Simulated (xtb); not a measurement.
# GFN1-xTB run of C4H5B (SMILES C#CBC=C)

Aim: the vertical ionisation energy of C4H5B at GFN1-xTB, from 2 runs. 

The results are computed with xtb 6.7.1.

9 further runs of the same task are left out: 9 set aside as unsound or not needed.

### 1 Starting point

C4H5B: 10 atoms, total charge 0, spin state singlet. As SMILES, `C#CBC=C`. Geometry: relaxed at GFN2-xTB. This is one conformer, not always the lowest.

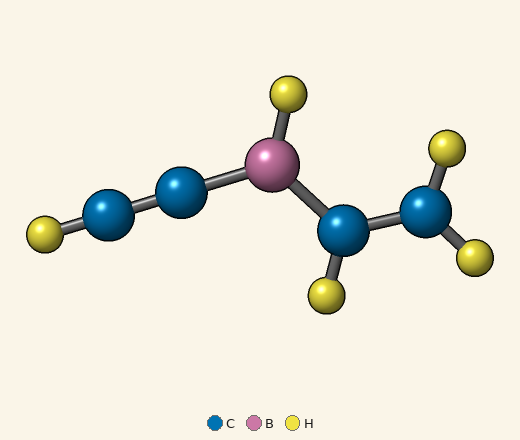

Viewed from a chosen angle; carbon blue, boron pink, hydrogen yellow.

### 2 Energy and forces at GFN1-xTB

.CHRG

```
0
```

.UHF

```
0
```

struc.tmol

```
$coord
     -5.350948494490      0.096035881653      1.107190536418  c
     -3.075907213053     -0.001398397332      1.207270431978  c
     -0.238729101324     -0.115802416917      1.317006828035  b
      1.299224505203      0.057353187882     -1.169457012225  c
      3.815546018232     -0.026947494537     -1.255836393381  c
     -7.335690048662      0.181130249045      1.030543244803  h
      0.780532478515     -0.328963523775      3.271890709438  h
      0.303225453957      0.258363355759     -2.951695514882  h
      4.929804130356     -0.219075949628      0.440892002136  h
      4.872961168527      0.099286210588     -2.997804832323  h
$end
```

Started as:

```console
xtb struc.tmol --grad --gfn1 | tee out.txt
```

The program printed (excerpt; [...] marks lines left out):

```text
* xtb version 6.7.1
[...]
[WARNING] Please study the warnings concerning your input carefully
-1- prog_main_parseArguments: The use of '--gfn1' is discouraged, please use '--gfn 1' next time
########################################################################
[...]
          :  # basis functions                  30          :
[...]
          :  # electrons                        24          :
[...]
          :  Hamiltonian                  GFN1-xTB          :
[...]
          :  net charge                          0          :
          :  unpaired electrons                  0          :
[...]
   *** convergence criteria satisfied after 10 iterations ***
[...]
         ::                     SUMMARY                     ::
         :::::::::::::::::::::::::::::::::::::::::::::::::::::
         :: total energy             -12.440439964113 Eh    ::
         :: gradient norm              0.015766549451 Eh/a0 ::
         :: HOMO-LUMO gap              3.241640938613 eV    ::
         ::.................................................::
         :: SCC energy               -12.718658205942 Eh    ::
         :: -> electrostatic           0.001945632398 Eh    ::
         :: repulsion energy           0.281125916574 Eh    ::
         :: dispersion energy         -0.002907674745 Eh    ::
         :: halogen bond corr.         0.000000000000 Eh    ::
         :: add. restraining           0.000000000000 Eh    ::
         :: total charge              -0.000000000000 e     ::
         :::::::::::::::::::::::::::::::::::::::::::::::::::::
[...]
        12        2.0000           -0.4376855             -11.9100 (HOMO)
        13                         -0.3185574              -8.6684 (LUMO)
[...]
     #   Z sym  total        # sym  WBO       # sym  WBO       # sym  WBO
 ---------------------------------------------------------------------------
     1   6 c    3.973 --     2 c    2.831     6 h    0.981
     2   6 c    3.955 --     1 c    2.831     3 b    1.091
     3   5 b    3.305 --     2 c    1.091     4 c    1.059     7 h    0.947
     4   6 c    3.975 --     5 c    1.905     3 b    1.059     8 h    0.972
     5   6 c    3.990 --     4 c    1.905     9 h    0.980    10 h    0.980
     6   1 h    0.994 --     1 c    0.981
     7   1 h    0.994 --     3 b    0.947
     8   1 h    1.004 --     4 c    0.972
     9   1 h    1.007 --     5 c    0.980
    10   1 h    1.006 --     5 c    0.980
 ---------------------------------------------------------------------------
[...]
          | TOTAL ENERGY              -12.440439964113 Eh   |
          | GRADIENT NORM               0.015766549451 Eh/α |
          | HOMO-LUMO GAP               3.241640938613 eV   |
           -------------------------------------------------
[...]
```

Standard error:

```text
normal termination of xtb
```

It took 0.066 s on 1 thread of AMD EPYC 7R13 (Zen 3), shared host.

### 3 The doublet cation, same level

struc.xyz

```xyz
10

C     -2.83160000     0.05082000     0.58590000
C     -1.62770000    -0.00074000     0.63886000
B     -0.12633000    -0.06128000     0.69693000
C      0.68752000     0.03035000    -0.61885000
C      2.01910000    -0.01426000    -0.66456000
H     -3.88188000     0.09585000     0.54534000
H      0.41304000    -0.17408000     1.73141000
H      0.16046000     0.13672000    -1.56197000
H      2.60874000    -0.11593000     0.23331000
H      2.57866000     0.05254000    -1.58637000
```

Started as:

```console
xtb struc.xyz --gfn 1 -c 1 --uhf 1 --grad > run.log
```

The program printed (excerpt; [...] marks lines left out):

```text
* xtb version 6.7.1
[...]
          :  # basis functions                  30          :
[...]
          :  # electrons                        23          :
[...]
          :  Hamiltonian                  GFN1-xTB          :
[...]
          :  net charge                          1          :
          :  unpaired electrons                  1          :
[...]
   *** convergence criteria satisfied after 13 iterations ***
[...]
         ::                     SUMMARY                     ::
         :::::::::::::::::::::::::::::::::::::::::::::::::::::
         :: total energy             -11.890917195351 Eh    ::
         :: gradient norm              0.074536308542 Eh/a0 ::
         :: HOMO-LUMO gap              3.268948618422 eV    ::
         ::.................................................::
         :: SCC energy               -12.169135437186 Eh    ::
         :: -> electrostatic           0.109894264413 Eh    ::
         :: repulsion energy           0.281125916580 Eh    ::
         :: dispersion energy         -0.002907674745 Eh    ::
         :: halogen bond corr.         0.000000000000 Eh    ::
         :: add. restraining           0.000000000000 Eh    ::
         :: total charge               1.000000000057 e     ::
         :::::::::::::::::::::::::::::::::::::::::::::::::::::
[...]
        12        1.0018           -0.6599858             -17.9591 (HOMO)
        13                         -0.5398541             -14.6902 (LUMO)
[...]
          | TOTAL ENERGY              -11.890917195351 Eh   |
          | GRADIENT NORM               0.074536308542 Eh/α |
          | HOMO-LUMO GAP               3.268948618422 eV   |
           -------------------------------------------------
[...]
```

Standard error:

```text
normal termination of xtb
```

Run time: 0.075 s. Hardware: 1 thread of AMD EPYC 7R13 (Zen 3), shared host.

### 4 Results

Level: GFN1-xTB.

```
                                          quantity         value
                       singlet C4H5B: total energy  -12.44044 Eh
                      singlet C4H5B: dipole moment        0.77 D
                        singlet C4H5B: HOMO energy     -11.91 eV
                        singlet C4H5B: LUMO energy      -8.67 eV
                      singlet C4H5B: HOMO–LUMO gap       3.24 eV
                  singlet C4H5B: dispersion energy  -7.63 kJ/mol
           singlet C4H5B: largest force on an atom    0.568 eV/Å
                      doublet cation: total energy  -11.89092 Eh
       doublet cation: HOMO energy (partly filled)     -17.96 eV
                       doublet cation: LUMO energy     -14.69 eV
                 doublet cation: dispersion energy  -7.63 kJ/mol
          doublet cation: largest force on an atom    2.591 eV/Å
vertical ionisation energy (to the doublet cation)     14.953 eV
```

What this shows: The vertical ionisation energy comes to 14.95 eV (1443 kJ/mol). The largest force (singlet C4H5B) is 0.57 eV/Å: the shape isn't a stationary point for this species at this level. xTB total energies overstate such differences by several eV unless an empirical shift is taken off; none is applied here. Mulliken charges (singlet C4H5B) run from -0.10 on C4 to +0.19 on B3.
